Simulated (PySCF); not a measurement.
C5H8NO (SMILES N[C]1CCC(=O)C1) (doublet)

Input file:

```
{"job": {"kind": "epr", "basis": "pcH-1"}, "charge": 0, "multiplicity": 2}
N      2.098391    -0.151842     0.127798
C      0.788421    -0.273618    -0.362054
C     -0.192718    -1.139047     0.371313
C     -1.352498    -0.202622     0.734342
C     -1.259467     0.967146    -0.221237
O     -2.113772     1.792032    -0.405284
C      0.099202     0.936786    -0.900712
H      2.508867    -1.031368     0.409523
H      2.711024     0.372320    -0.481659
H      0.256496    -1.607577     1.248223
H     -0.562520    -1.940460    -0.279746
H     -2.335054    -0.670503     0.686020
H     -1.225917     0.200392     1.741961
H     -0.067165     0.890055    -1.984522
H      0.642295     1.866297    -0.705877
```

Run with:

```sh
OMP_NUM_THREADS=1 python probes_run.py task.json out
```

Geometry: GFN2-xTB.

Theory: UKS B3LYP, pcH-1 on C H N O, non-relativistic, mean-field spin-orbit, GIAO in PySCF.

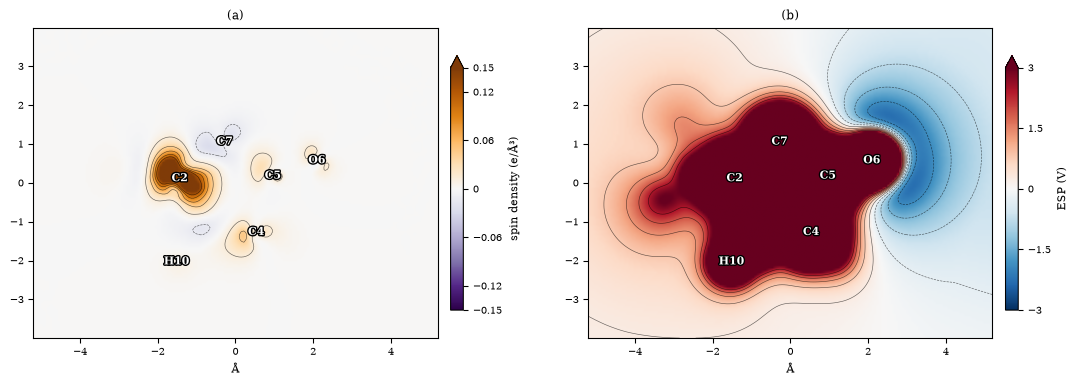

Figure 1. (a) spin density; (b) electrostatic potential on the plane of atoms O6, C5 and C7.

### Interpret the plot.

The plane passes through C, O and H nuclei. The unpaired spin (1 electron) lies mostly on C2 (about 0.6) and N1 (about 0.2), in electrons by Hirshfeld's partition. In this plane, outside the dense part of the molecule, the potential is most negative (−2.3 V) near O6.

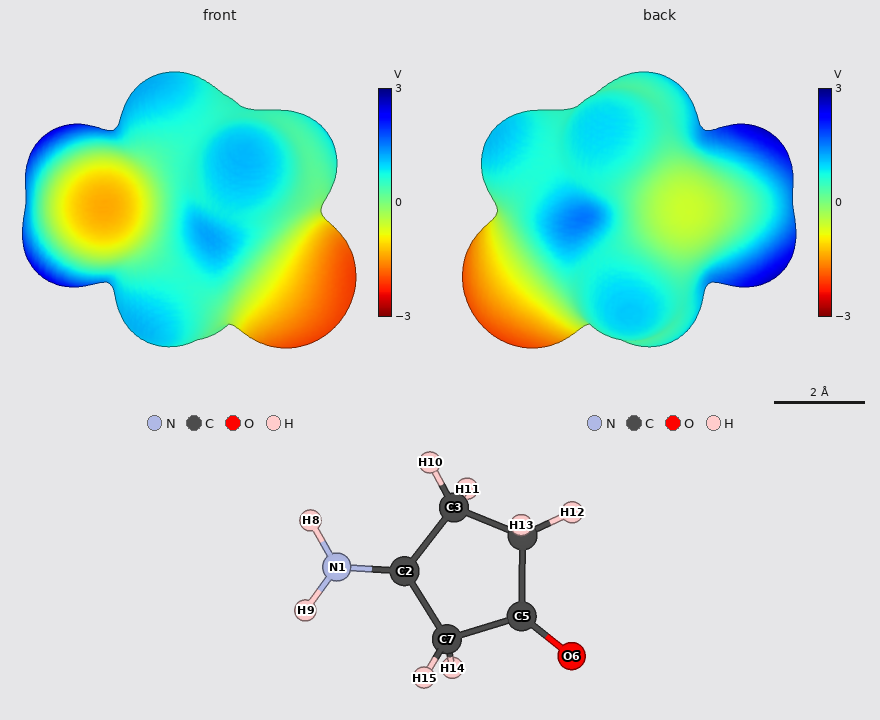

Figure 2. The molecular electrostatic potential painted on the density surface at 0.004 e/bohr³, seen from the front and from behind; the colour scale runs from red (negative) to blue (positive). The bare structure is drawn below in the same view.

### Which sites attract a positive test charge, and which a negative one?

A positive charge is drawn to the negative regions and a negative charge to the positive ones. The most negative region (about −2.0 V) lies over O6, the most positive (about +2.5 V) over H8 and H9. O6 is a likely acceptor of a hydrogen bond.

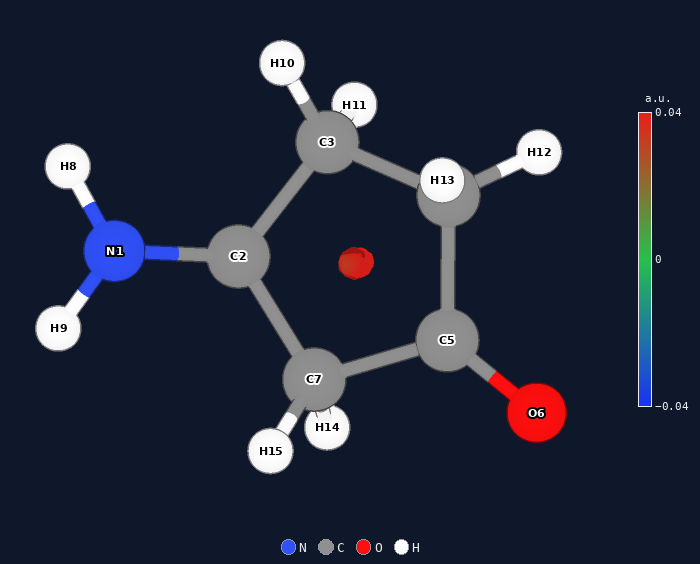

Figure 3. Non-covalent interaction (NCI) plot: the surface where the reduced density gradient is 0.4, for densities under 0.05 a.u., coloured by sign(λ₂)ρ; seen across its widest extent.

### Identify the weak interactions.

Inside the ring or cage of C2, C3, C4, C5 and C7: steric crowding (red).

Timing: the PySCF run behind this (15 atoms in its input) took 54 s on one thread of Arm Neoverse V1, with a peak memory of 1 GiB. The host was shared with other jobs, which can slow a run.
